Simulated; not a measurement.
# Hf2C: a trial structure relaxed, part 2 of 3

Where does Hf2C go from the start given, anti-cadmium chloride type (R-3m, No. 166)?

DFT PBE, scalar-relativistic, plane waves, PAW. The steps go on from the part before.

## Step 3: A loose first relaxation

input.yaml reads:

```yaml
crystal:
  lattice:
    - [1.6651927116, 0.9613994603, 5.0293079667]
    - [-1.6651927116, 0.9613994603, 5.0293079667]
    - [0.0, -1.9227989206, 5.0293079667]
  atoms:
    - { symbol: Hf, position: [0.75, 0.75, 0.75] }
    - { symbol: Hf, position: [0.25, 0.25, 0.25] }
    - { symbol: C, position: [0.0, 0.0, 0.0] }
basis:
  ecutwfc: 420
kpoints:
  mp_grid: { grid: [6, 6, 6] }
hamiltonian:
  xc: pbe
scf:
  occupations: { method: gaussian, width: 0.1 }
  lower_state_search: "off"
output:
  forces: true
  stress: true
  eigenvalues: true
relax:
  adjacent_minimum: "off"
  f_tol: 0.04
  max_steps: 70
  cell: { stress_tol: 0.4 }
```

Started as:

```sh
> dft run input.yaml --threads 1 --pin off --max-ram 2560MiB --backend cpu --events-out ev --progress --plain --runs-dir out
```

What it wrote:

```text
Warning: RAYON_NUM_THREADS=1 ignored (pool sized by the plan → 1); use --threads N
basis.fft_grid_basis auto: the FFT boxes are laid along the combinations [[1, 0, -1], [0, 1, -1], [0, 0, 1]] of the cell's own vectors, 3.330, 3.330 and 5.384 Å long. The dense box has 24×24×36 points. Along the cell's own vectors, as sized, it would have 36×36×36, 2.25 times as many. Of the 12 symmetry operations that the crystal satisfies within crystal.symmetry.tolerance (time reversal apart; of a slab, those that keep its plane) the dense box along the cell's own vectors carries 12, and the one as laid loses 8 of those. basis.fft_grid_basis: typed keeps the cell's own vectors: state it where this run's energies or levels are differenced outside the engine with another run's, or held beside a run that keeps those vectors.
Engine: dft, x86_64-unknown-linux-gnu
Pseudopotentials: kind: paw
Pseudopotential: Hf, paw, valence charge 26, recommended cutoff 420 eV (normal), Hf.paw
Pseudopotential: C, paw, valence charge 4, recommended cutoff 420 eV (normal), C.paw
Functional definition: PBE
  parameter kappa = 0.804
  parameter beta = 0.06672455060314922
  exchange = pbe_x(kappa = kappa, mu = beta*pi^2/3)
  correlation = pbe_c(beta = beta)
Crystal: 3 atoms, lattice volume = 48.309 Å³
Basis set: ecut = 420 eV, 941 PW (Γ), FFT grids on a1−a3, a2−a3, a3, exchange–correlation on 48×48×72 points (8 copies of the dense FFT grid, shifted against one another)
Bands: 34, of which v1, the nominal top of the filled ones, is band 28 counted from 1 (27 counted from 0)
Symmetry: 12 space group operations
Space group: R-3m (ITA 166), of the structure as read, at distance tolerance 3.6e-5 Å
k-points: 32 of 216
Non-local potential: Hf, projectors of the file, l = 0: 3, l = 1: 2, l = 2: 2, l = 3: 3
Non-local potential: C, projectors of the file, l = 0: 2, l = 1: 2, l = 2: 1
PAW form: soft (Blöchl's): semilocal exchange-correlation on the pseudo side does not see the compensation charge
PAW one-centre angular grid: Hf, 590 points (default); XC on 64 Gauss nodes
PAW one-centre angular grid: C, 110 points (default); XC on 64 Gauss nodes
Initial density: superposition of atomic densities (neutral atoms: chi_scale 0, normalization atom), corrected by the library's trained network
Initial wavefunctions: pseudopotential atomic-orbital guess
Functional: x = pbe(κ = 0.804, μ = 0.2195149727645171), c = pbe(β = 0.06672455060314922)
SCF iter   1: F=—  HF=-31695.471504 eV  |F-HF|=—  |Δ(HF+E_count)|=         —  Δρ=5.36e-3  dr2=1.39e-2  ethr=1.77e-3  ⟨swp⟩=4.2  Hψ=3471  notcnv=0
preconditioner: auto → Kerker (q_TF=auto, 2.796 Å⁻¹)  [metal: Δε(μ)=0.063 eV  Ē_g=17.510 eV  σ=0.100 eV  W_gap=0.34  n_scr=22 (ndim 8)  ℏωp=38.5 eV  f_vac=0.000  D(μ)=2.72/eV (n_scr^D=28)]
SCF iter   2: F=—  HF=-31695.469782 eV  |F-HF|=—  |Δ(HF+E_count)|=   1.72e-3  Δρ=3.32e-3  dr2=6.14e-3  ethr=2.48e-5  ⟨swp⟩=1.7  Hψ=1393  notcnv=0
SCF iter   3: F=—  HF=-31695.468941 eV  |F-HF|=—  |Δ(HF+E_count)|=   8.41e-4  Δρ=7.40e-4  dr2=4.15e-4  ethr=1.10e-5  ⟨swp⟩=2.1  Hψ=1672  notcnv=0
SCF iter   4: F=—  HF=-31695.468588 eV  |F-HF|=—  |Δ(HF+E_count)|=   3.53e-4  Δρ=4.12e-4  dr2=1.30e-4  ethr=7.41e-7  ⟨swp⟩=2.0  Hψ=1968  notcnv=0
SCF iter   5: F=—  HF=-31695.468568 eV  |F-HF|=—  |Δ(HF+E_count)|=   2.00e-5  Δρ=1.33e-4  dr2=1.44e-5  ethr=2.31e-7  ⟨swp⟩=2.8  Hψ=1733  notcnv=0
SCF iter   6: F=—  HF=-31695.468584 eV  |F-HF|=—  |Δ(HF+E_count)|=   1.61e-5  Δρ=4.24e-5  dr2=1.68e-6  ethr=2.57e-8  ⟨swp⟩=2.8  Hψ=1846  notcnv=0
SCF iter   7: F=—  HF=-31695.468584 eV  |F-HF|=—  |Δ(HF+E_count)|=   4.22e-7  Δρ=1.85e-5  dr2=1.93e-7  ethr=3.00e-9  ⟨swp⟩=2.2  Hψ=1736  notcnv=0
SCF iter   8: F=-31695.468583 eV  HF=-31695.468583 eV  |F-HF|=1.41e-8  |Δ(HF+E_count)|=   4.96e-8  Δρ=4.30e-6  dr2=1.22e-8  ethr=1.79e-10  ⟨swp⟩=8.7  Hψ=4794  notcnv=0
SCF 1 converged in 8 iterations: F = -31695.468583 eV  dr2 = 1.22e-8
relax step   1: F+E_penalty+E_count = -31695.46858346 eV  Δ(F+E_penalty+E_count) = +0.000e0 eV  max|allowed force component| = 9.996e-1 eV/Å  Δτ_max = 0.0000 Å  P = +0.176 GPa  Ω = 48.309 Å³  (8 SCF iters, dr2 threshold 1.00e-7 eV, accepted)
Crystal: 3 atoms, lattice volume = 50.436 Å³
Basis set: ecut = 420 eV, 1013 PW (Γ), FFT grids on a1−a3, a2−a3, a3, exchange–correlation on 48×48×72 points (8 copies of the dense FFT grid, shifted against one another)
Initial density: handed on by an earlier stage of this run
Initial wavefunctions: those handed on with the density
iter 1 solved again at ethr=6.78e-4 eV; its pass at ethr=3.10e-3 eV (dr2=3.79e-1 eV) is discarded
SCF iter   1: F=—  HF=-31695.624796 eV  |F-HF|=—  |Δ(HF+E_count)|=         —  Δρ=2.01e-2  dr2=3.84e-1  ethr=6.78e-4  ⟨swp⟩=1.0  Hψ=5534  notcnv=0
preconditioner: auto → Kerker (q_TF=auto, 2.776 Å⁻¹)  [metal: Δε(μ)=0.028 eV  Ē_g=17.615 eV  σ=0.100 eV  W_gap=0.16  n_scr=22 (ndim 8)  ℏωp=37.7 eV  f_vac=0.000  D(μ)=2.41/eV (n_scr^D=22)]
SCF iter   2: F=—  HF=-31695.569607 eV  |F-HF|=—  |Δ(HF+E_count)|=   5.52e-2  Δρ=1.03e-2  dr2=1.37e-1  ethr=6.78e-4  ⟨swp⟩=2.0  Hψ=1384  notcnv=0
SCF iter   3: F=—  HF=-31695.541207 eV  |F-HF|=—  |Δ(HF+E_count)|=   2.84e-2  Δρ=2.68e-3  dr2=1.68e-2  ethr=2.44e-4  ⟨swp⟩=2.0  Hψ=1415  notcnv=0  defer=3
SCF iter   4: F=—  HF=-31695.538427 eV  |F-HF|=—  |Δ(HF+E_count)|=   2.78e-3  Δρ=1.68e-3  dr2=2.36e-3  ethr=3.01e-5  ⟨swp⟩=2.0  Hψ=2003  notcnv=0  defer=4
SCF iter   5: F=—  HF=-31695.536133 eV  |F-HF|=—  |Δ(HF+E_count)|=   2.29e-3  Δρ=9.28e-4  dr2=2.92e-4  ethr=4.21e-6  ⟨swp⟩=2.4  Hψ=2058  notcnv=0  defer=4
SCF iter   6: F=—  HF=-31695.536117 eV  |F-HF|=—  |Δ(HF+E_count)|=   1.68e-5  Δρ=1.79e-4  dr2=1.85e-5  ethr=5.22e-7  ⟨swp⟩=2.0  Hψ=1936  notcnv=0  defer=4
SCF iter   7: F=—  HF=-31695.536106 eV  |F-HF|=—  |Δ(HF+E_count)|=   1.02e-5  Δρ=6.36e-5  dr2=2.79e-6  ethr=3.31e-8  ⟨swp⟩=2.0  Hψ=1875  notcnv=0  defer=4
SCF iter   8: F=—  HF=-31695.536105 eV  |F-HF|=—  |Δ(HF+E_count)|=   1.11e-6  Δρ=2.08e-5  dr2=3.10e-7  ethr=4.99e-9  ⟨swp⟩=2.0  Hψ=1735  notcnv=0  defer=4
SCF iter   9: F=-31695.536105 eV  HF=-31695.536105 eV  |F-HF|=1.77e-8  |Δ(HF+E_count)|=   1.19e-7  Δρ=5.16e-6  dr2=1.74e-8  ethr=5.36e-10  ⟨swp⟩=8.5  Hψ=4852  notcnv=0
SCF 2 converged in 9 iterations: F = -31695.536105 eV  dr2 = 1.74e-8
relax step   2: F+E_penalty+E_count = -31695.53610521 eV  Δ(F+E_penalty+E_count) = -6.752e-2 eV  max|allowed force component| = 1.054e0 eV/Å  Δτ_max = 0.1216 Å  P = +0.921 GPa  Ω = 50.436 Å³  energy of the carried Pulay correction = -1.922e-3 eV  (9 SCF iters, dr2 threshold 3.00e-7 eV, accepted)
Crystal: 3 atoms, lattice volume = 49.864 Å³
Basis set: ecut = 420 eV, 1001 PW (Γ), FFT grids on a1−a3, a2−a3, a3, exchange–correlation on 48×48×72 points (8 copies of the dense FFT grid, shifted against one another)
iter 1 solved again at ethr=1.16e-4 eV; its pass at ethr=3.10e-3 eV (dr2=6.52e-2 eV) is discarded
SCF iter   1: F=—  HF=-31695.599510 eV  |F-HF|=—  |Δ(HF+E_count)|=         —  Δρ=8.22e-3  dr2=6.42e-2  ethr=1.16e-4  ⟨swp⟩=1.4  Hψ=4657  notcnv=0
preconditioner: auto → Kerker (q_TF=auto, 2.782 Å⁻¹)  [metal: Δε(μ)=0.055 eV  Ē_g=17.455 eV  σ=0.100 eV  W_gap=0.30  n_scr=22 (ndim 8)  ℏωp=37.9 eV  f_vac=0.000  D(μ)=2.64/eV (n_scr^D=28)]
SCF iter   2: F=—  HF=-31695.590227 eV  |F-HF|=—  |Δ(HF+E_count)|=   9.28e-3  Δρ=4.10e-3  dr2=2.12e-2  ethr=1.15e-4  ⟨swp⟩=2.0  Hψ=1165  notcnv=0
SCF iter   3: F=—  HF=-31695.585740 eV  |F-HF|=—  |Δ(HF+E_count)|=   4.49e-3  Δρ=1.04e-3  dr2=2.65e-3  ethr=3.78e-5  ⟨swp⟩=2.0  Hψ=1218  notcnv=0
SCF iter   4: F=—  HF=-31695.585374 eV  |F-HF|=—  |Δ(HF+E_count)|=   3.66e-4  Δρ=4.91e-4  dr2=1.83e-4  ethr=4.73e-6  ⟨swp⟩=2.0  Hψ=1751  notcnv=0
SCF iter   5: F=—  HF=-31695.585009 eV  |F-HF|=—  |Δ(HF+E_count)|=   3.65e-4  Δρ=3.69e-4  dr2=5.22e-5  ethr=3.26e-7  ⟨swp⟩=2.3  Hψ=2067  notcnv=0
SCF iter   6: F=—  HF=-31695.584978 eV  |F-HF|=—  |Δ(HF+E_count)|=   3.10e-5  Δρ=6.35e-5  dr2=2.82e-6  ethr=9.32e-8  ⟨swp⟩=3.0  Hψ=2027  notcnv=0
SCF iter   7: F=—  HF=-31695.584977 eV  |F-HF|=—  |Δ(HF+E_count)|=   1.33e-6  Δρ=2.77e-5  dr2=4.92e-7  ethr=5.04e-9  ⟨swp⟩=2.0  Hψ=1982  notcnv=0
SCF iter   8: F=-31695.584976 eV  HF=-31695.584976 eV  |F-HF|=7.65e-9  |Δ(HF+E_count)|=   1.42e-7  Δρ=6.86e-6  dr2=3.62e-8  ethr=5.36e-10  ⟨swp⟩=5.6  Hψ=4598  notcnv=0
SCF 3 converged in 8 iterations: F = -31695.584976 eV  dr2 = 3.62e-8
relax step   3: F+E_penalty+E_count = -31695.58497636 eV  Δ(F+E_penalty+E_count) = -4.887e-2 eV  max|allowed force component| = 8.530e-2 eV/Å  Δτ_max = 0.0487 Å  P = -0.953 GPa  Ω = 49.864 Å³  energy of the carried Pulay correction = -1.414e-3 eV  (8 SCF iters, dr2 threshold 3.00e-7 eV, accepted)
Crystal: 3 atoms, lattice volume = 49.754 Å³
Basis set: ecut = 420 eV, 989 PW (Γ), FFT grids on a1−a3, a2−a3, a3, exchange–correlation on 48×48×72 points (8 copies of the dense FFT grid, shifted against one another)
iter 1 solved again at ethr=5.77e-7 eV; its pass at ethr=3.10e-3 eV (dr2=3.23e-4 eV) is discarded
SCF iter   1: F=—  HF=-31695.590966 eV  |F-HF|=—  |Δ(HF+E_count)|=         —  Δρ=6.12e-4  dr2=3.28e-4  ethr=5.77e-7  ⟨swp⟩=2.4  Hψ=5245  notcnv=0
preconditioner: auto → Kerker (q_TF=auto, 2.783 Å⁻¹)  [metal: Δε(μ)=0.076 eV  Ē_g=17.496 eV  σ=0.100 eV  W_gap=0.41  n_scr=22 (ndim 8)  ℏωp=38.0 eV  f_vac=0.000  D(μ)=2.54/eV (n_scr^D=28)]
SCF iter   2: F=—  HF=-31695.590915 eV  |F-HF|=—  |Δ(HF+E_count)|=   5.08e-5  Δρ=3.66e-4  dr2=1.48e-4  ethr=5.77e-7  ⟨swp⟩=1.1  Hψ=1091  notcnv=0
SCF iter   3: F=—  HF=-31695.590868 eV  |F-HF|=—  |Δ(HF+E_count)|=   4.65e-5  Δρ=1.15e-4  dr2=1.40e-5  ethr=2.64e-7  ⟨swp⟩=2.0  Hψ=1737  notcnv=0
SCF iter   4: F=—  HF=-31695.590855 eV  |F-HF|=—  |Δ(HF+E_count)|=   1.33e-5  Δρ=7.18e-5  dr2=3.27e-6  ethr=2.50e-8  ⟨swp⟩=2.0  Hψ=1983  notcnv=0
SCF iter   5: F=—  HF=-31695.590854 eV  |F-HF|=—  |Δ(HF+E_count)|=   7.79e-7  Δρ=2.10e-5  dr2=1.56e-7  ethr=5.36e-10  ⟨swp⟩=4.6  Hψ=5302  notcnv=0
SCF iter   6: F=-31695.590854 eV  HF=-31695.590854 eV  |F-HF|=1.12e-8  |Δ(HF+E_count)|=   1.11e-7  Δρ=4.91e-6  dr2=1.91e-8  ethr=2.79e-10  ⟨swp⟩=5.2  Hψ=4649  notcnv=0
SCF 4 converged in 6 iterations: F = -31695.590854 eV  dr2 = 1.91e-8
relax step   4: F+E_penalty+E_count = -31695.59085415 eV  Δ(F+E_penalty+E_count) = -5.878e-3 eV  max|allowed force component| = 5.871e-2 eV/Å  Δτ_max = 0.0026 Å  P = -0.761 GPa  Ω = 49.754 Å³  energy of the carried Pulay correction = -1.315e-3 eV  (6 SCF iters, dr2 threshold 3.00e-7 eV, accepted)
Crystal: 3 atoms, lattice volume = 49.426 Å³
iter 1 solved again at ethr=2.74e-6 eV; its pass at ethr=3.10e-3 eV (dr2=1.53e-3 eV) is discarded
SCF iter   1: F=—  HF=-31695.597508 eV  |F-HF|=—  |Δ(HF+E_count)|=         —  Δρ=1.39e-3  dr2=1.56e-3  ethr=2.74e-6  ⟨swp⟩=2.0  Hψ=5804  notcnv=0
preconditioner: auto → Kerker (q_TF=auto, 2.786 Å⁻¹)  [metal: Δε(μ)=0.051 eV  Ē_g=17.495 eV  σ=0.100 eV  W_gap=0.27  n_scr=22 (ndim 8)  ℏωp=38.1 eV  f_vac=0.000  D(μ)=2.39/eV (n_scr^D=22)]
SCF iter   2: F=—  HF=-31695.597270 eV  |F-HF|=—  |Δ(HF+E_count)|=   2.38e-4  Δρ=8.44e-4  dr2=7.69e-4  ethr=2.74e-6  ⟨swp⟩=1.3  Hψ=1286  notcnv=0
SCF iter   3: F=—  HF=-31695.597117 eV  |F-HF|=—  |Δ(HF+E_count)|=   1.54e-4  Δρ=2.15e-4  dr2=4.32e-5  ethr=1.37e-6  ⟨swp⟩=2.0  Hψ=1778  notcnv=0
SCF iter   4: F=—  HF=-31695.597063 eV  |F-HF|=—  |Δ(HF+E_count)|=   5.35e-5  Δρ=1.85e-4  dr2=1.31e-5  ethr=7.72e-8  ⟨swp⟩=2.0  Hψ=1990  notcnv=0
SCF iter   5: F=—  HF=-31695.597060 eV  |F-HF|=—  |Δ(HF+E_count)|=   3.49e-6  Δρ=3.73e-5  dr2=1.96e-6  ethr=2.33e-8  ⟨swp⟩=2.0  Hψ=1897  notcnv=0
SCF iter   6: F=-31695.597059 eV  HF=-31695.597059 eV  |F-HF|=8.49e-8  |Δ(HF+E_count)|=   3.50e-7  Δρ=1.44e-5  dr2=1.33e-7  ethr=5.36e-10  ⟨swp⟩=3.7  Hψ=5009  notcnv=0
SCF 5 converged in 6 iterations: F = -31695.597059 eV  dr2 = 1.33e-7
relax step   5: F+E_penalty+E_count = -31695.59705940 eV  Δ(F+E_penalty+E_count) = -6.205e-3 eV  max|allowed force component| = 1.367e-2 eV/Å  Δτ_max = 0.0055 Å  P = +0.004 GPa  Ω = 49.426 Å³  energy of the carried Pulay correction = -1.020e-3 eV  (6 SCF iters, dr2 threshold 3.00e-7 eV, accepted)
Basis set: ecut = 420 eV, 1001 PW (Γ), FFT grids on a1−a3, a2−a3, a3, exchange–correlation on 48×48×80 points (8 copies of the dense FFT grid, shifted against one another)
Initial wavefunctions: pseudopotential atomic-orbital guess (no wavefunctions were taken with the density)
iter 1 solved again at ethr=3.32e-8 eV; its pass at ethr=3.10e-3 eV (dr2=1.86e-5 eV) is discarded
SCF iter   1: F=—  HF=-31695.598891 eV  |F-HF|=—  |Δ(HF+E_count)|=         —  Δρ=1.68e-4  dr2=2.08e-6  ethr=3.32e-8  ⟨swp⟩=3.7  Hψ=6936  notcnv=0
preconditioner: auto → Kerker (q_TF=auto, 2.786 Å⁻¹)  [metal: Δε(μ)=0.049 eV  Ē_g=17.505 eV  σ=0.100 eV  W_gap=0.27  n_scr=22 (ndim 8)  ℏωp=38.1 eV  f_vac=0.000  D(μ)=2.39/eV (n_scr^D=22)]
SCF iter   2: F=—  HF=-31695.598905 eV  |F-HF|=—  |Δ(HF+E_count)|=   1.42e-5  Δρ=9.07e-5  dr2=5.13e-7  ethr=3.71e-9  ⟨swp⟩=2.5  Hψ=1816  notcnv=0
SCF iter   3: F=—  HF=-31695.598908 eV  |F-HF|=—  |Δ(HF+E_count)|=   2.39e-6  Δρ=1.96e-5  dr2=5.04e-8  ethr=9.16e-10  ⟨swp⟩=2.0  Hψ=1737  notcnv=0
SCF iter   4: F=—  HF=-31695.598908 eV  |F-HF|=—  |Δ(HF+E_count)|=   3.41e-8  Δρ=5.44e-6  dr2=1.17e-8  ethr=9.00e-11  ⟨swp⟩=2.2  Hψ=2074  notcnv=0
SCF iter   5: F=—  HF=-31695.598908 eV  |F-HF|=—  |Δ(HF+E_count)|=   3.13e-9  Δρ=1.48e-6  dr2=2.52e-9  ethr=2.08e-11  ⟨swp⟩=2.7  Hψ=1793  notcnv=0
SCF iter   6: F=-31695.598908 eV  HF=-31695.598908 eV  |F-HF|=2.55e-11  |Δ(HF+E_count)|=  6.33e-10  Δρ=3.76e-7  dr2=8.79e-11  ethr=3.43e-12  ⟨swp⟩=5.8  Hψ=4829  notcnv=0
SCF 6 converged in 6 iterations: F = -31695.598908 eV  dr2 = 8.79e-11
relax step   6: F+E_penalty+E_count = -31695.59890766 eV  Δ(F+E_penalty+E_count) = -1.848e-3 eV  max|allowed force component| = 1.271e-2 eV/Å  Δτ_max = 0.0000 Å  P = +0.053 GPa  Ω = 49.426 Å³  stress off target by 6.32e-2 GPa  SCF on the basis re-selected at this cell (its energy is not comparable with the rows above)  (6 SCF iters)
basis re-selected at this cell: Δ(F+E_penalty+E_count) = -1.848e-3 eV, ΔP = +0.049 GPa vs the last step (what re-selecting the basis moved, of the pressure what is left beyond the Pulay correction that the steps carried, after the strain that the cell walked since its last selection, with what the two solves' SCF thresholds leave and, on support functions, any second-order correction that the steps lacked; it is no measure of the basis error at this ecutwfc). The dense FFT grid was sized anew with the basis: this SCF ran on 24×24×40 points, the steps before it on 24×24×36, so part of this shift can come from that change (see relax.cell in the input reference). This SCF's stress stands 6.32e-2 GPa from its target on what of the cell is left free (relax.cell.stress_tol is 4.00e-1 GPa) and its largest allowed force component is 1.27e-2 eV/Å (relax.f_tol is 4.00e-2 eV/Å): within both
SCF converged after 6 iterations
Free energy (F): -31695.598908 eV
Harris-Foulkes:  -31695.598908 eV  (|F-HF|=2.55e-11)
Internal energy: -31695.586944 eV  (E = F + TS)
E sigma→0 (E₀):  -31695.592926 eV
Entropy (-TS):   -0.011964 eV (-3.988 meV/atom)
Fermi energy:    19.268268 eV
--- Per-component energies (eV) ---
  E_band       = 96.317923
  E_kinetic    = 935.246430
  E_local      = -10482.144449  (includes V_loc(G=0)·N_el)
  E_nonlocal   = -2461.434969
  E_hartree    = 4929.052673
  E_xc         = -648.659744
  E_vxc        = -592.726364  (∫ρ·V_xc dr)
  E_paw        = -13954.148588  (= ΣΔE_a)
  E_vpaw       = 2839.271734  (= ΣTr[D̂ρ^β])
  E_aug_tail   = 0.000004  (compensation charges beyond the density's cutoff)
  E_ewald      = -10013.498302
  E_smearing   = -0.011964  (= −TS)
  E_closure    = 0.000000  (closes the sum)
  Σ components = -31695.598908   (vs F -31695.598908, Δ=0.00e0)
--- Forces (eV/Å), atoms counted from 1 ---
  atom   1  Hf    -0.00000000    -0.00000000     0.01271128
  atom   2  Hf     0.00000000     0.00000000    -0.01271128
  atom   3  C      0.00000000     0.00000000     0.00000000
  max |Σ_I F_I| component: 2.78e-17 eV/Å
--- Stress (GPa, compression-positive) ---
        0.047379       0.000000      -0.000000
        0.000000       0.047379       0.000000
       -0.000000       0.000000       0.063193
  P = ⅓ Tr σ = 0.0527 GPa (0.527 kbar)
--- Band table (eV; the first three rows and the last of 32) ---
  k-point 0: bands = ["-42.3802", "-42.3302", "-11.4984", "-10.8754", "-10.8754", "-10.7902", "-10.7859", "-10.7859", "7.2683", "7.6515", "7.6617", "7.6617", "7.6756", "7.6771", "7.6771", "7.7060", "7.7256", "7.7256", "7.7372", "7.7372", "7.7512", "7.7544", "8.0220", "13.6978", "16.4350", "16.4970", "16.4970", "20.2883", "20.2883", "20.6513", "22.6761", "22.6761", "23.4654", "24.0441"]
  k-point 1: bands = ["-42.3704", "-42.3269", "-11.4398", "-10.9977", "-10.9100", "-10.9039", "-10.8146", "-10.8140", "7.4301", "7.6579", "7.6682", "7.6701", "7.6734", "7.6809", "7.6897", "7.7102", "7.7205", "7.7249", "7.7282", "7.7324", "7.7405", "7.7418", "8.2714", "14.3259", "15.1189", "16.6190", "17.4391", "19.4814", "20.7262", "20.8401", "21.0667", "22.7855", "23.4404", "24.2059"]
  k-point 2: bands = ["-42.3486", "-42.3227", "-11.3251", "-11.2256", "-11.1196", "-10.9600", "-10.8988", "-10.8700", "7.5458", "7.6655", "7.6831", "7.6873", "7.6882", "7.6936", "7.7015", "7.7090", "7.7103", "7.7168", "7.7186", "7.7212", "7.7266", "7.7302", "8.8957", "14.3883", "15.6327", "16.7117", "17.3223", "18.3918", "19.6896", "21.7503", "21.9295", "23.0114", "23.9116", "24.1187"]
  k-point 31: bands = ["-42.3668", "-42.3437", "-11.2825", "-11.0260", "-10.8475", "-10.8475", "-10.8143", "-10.8143", "7.4109", "7.6605", "7.6723", "7.6723", "7.6769", "7.6887", "7.6951", "7.6951", "7.7136", "7.7136", "7.7166", "7.7166", "7.7520", "7.7537", "8.2170", "12.8912", "16.6492", "16.6492", "17.9538", "19.1189", "20.6983", "20.6983", "22.4371", "22.4371", "22.6237", "22.6237"]
--- Relaxed structure (5 steps of the walk, 5 accepted, 1 SCFs on fresh bases) ---
  F+E_penalty+E_count = -31695.59890766 eV   max|allowed force component| = 1.271e-2 eV/Å   (the final SCF, on the basis selected at the relaxed cell)
  cell:  # Å, volume = 49.4257 Å³
    - [1.6433366988653533, 0.9487808854591026, 5.28334980941455]
    - [-1.6433366988653533, 0.9487808854591026, 5.28334980941455]
    - [4.024862275557265e-35, -1.897561770918205, 5.28334980941455]
  atoms:
    - { symbol: Hf, position: [0.7457072778377749, 0.7457072778377749, 0.7457072778377749] }
    - { symbol: Hf, position: [0.2542927221622253, 0.2542927221622253, 0.2542927221622253] }
    - { symbol: C, position: [-3.0659813105505043e-19, -3.065981310550504e-19, -3.065981310550502e-19] }
```

Wall time 38 s (1 thread of Intel Xeon Platinum 8259CL at 2.50GHz (Skylake/Cascade Lake), shared host); peak memory 0.43 GiB.

Step by step:

| step | energy from step 1 (eV/cell) | largest force component (eV/Å) | pressure (GPa) | volume (Å³) |
| --- | --- | --- | --- | --- |
| 1 | 0.0000 | 0.9996 | 0.18 | 48.31 |
| 2 | -0.0675 | 1.0540 | 0.92 | 50.44 |
| 3 | -0.1164 | 0.0853 | -0.95 | 49.86 |
| 4 | -0.1223 | 0.0587 | -0.76 | 49.75 |
| 5 | -0.1285 | 0.0137 | 0.00 | 49.43 |
| 6 | -0.1303 | 0.0127 | 0.05 | 49.43 |

Step 1 is the start. Step 6 repeats the geometry before it on a plane-wave basis chosen anew for that cell, so its energy need not be comparable with the rows above.

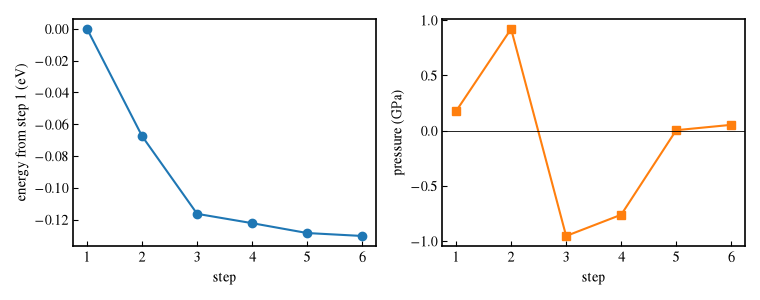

Energy and pressure along the relaxation.

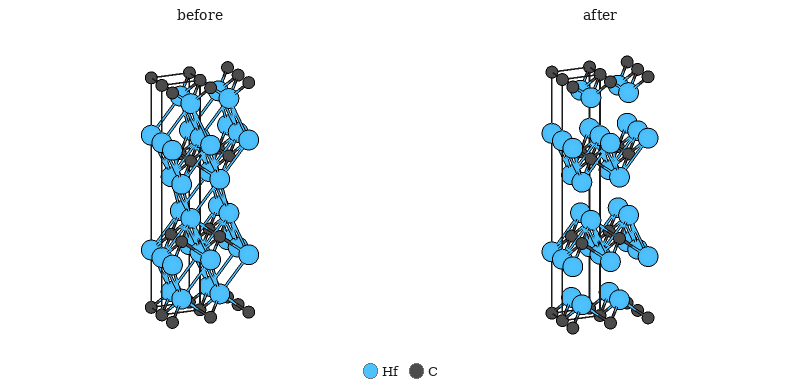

Before and after, at one scale.

Lengths and angles in the start's conventional setting:

|  | before | after | change |
| --- | --- | --- | --- |
| a (Å) | 3.330 | 3.287 | -1.3 % |
| b (Å) | 3.330 | 3.287 | -1.3 % |
| c (Å) | 15.088 | 15.850 | +5.1 % |
| volume (Å³/atom) | 16.10 | 16.48 | +2.3 % |
| shortest distance (Å) | 2.297 | 2.274 | -1.0 % |
| space group (0.01 Å) | R-3m | R-3m | same |

The run keeps the 12 symmetry operations of the start, so it could not have lowered the symmetry.

(Part 2 of 3 ends here.)
